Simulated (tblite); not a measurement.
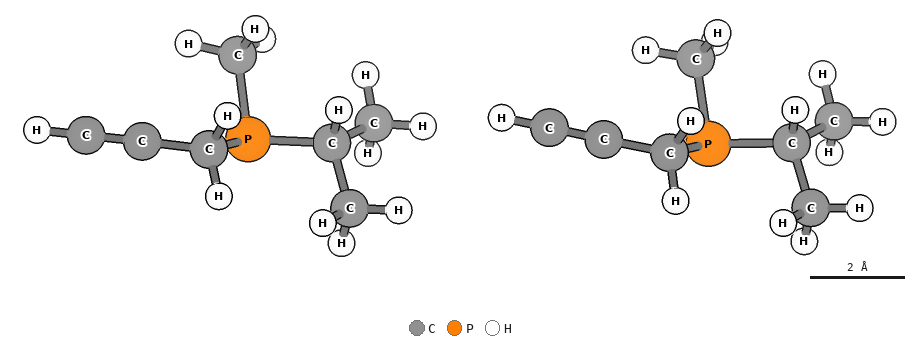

Two geometries of C₇H₁₃P, drawn at one scale. One is the start of a relaxation, the other its converged end. Style: ball-and-stick. Shown at a tilt.

Theory: GFN2-xTB geometry optimisation, gas phase (tblite 0.8.0). 

> Which geometry has the lower energy?

The right one is the relaxed one. Over 87 geometry steps the energy falls by 2.55 kcal/mol. The atom that moves furthest after the best rigid fit is an H atom (0.28 Å). By element the largest moves are H 0.28 Å, C 0.18 Å, P 0.13 Å. Near-neighbour distances that change, for instance: C–P 1.852 → 1.878 Å, C–P 1.831 → 1.852 Å, C–C 1.218 → 1.198 Å, C–H 1.064 → 1.049 Å. Bond angles that change, for instance: C–P–C 100.0° → 96.5°, C–P–C 101.1° → 97.8°, P–C–H 111.0° → 107.8°. Cost: 0.72 s on 1 thread of Intel(R) Xeon(R) Platinum 8375C CPU @ 2.90GHz, with other jobs on the host.
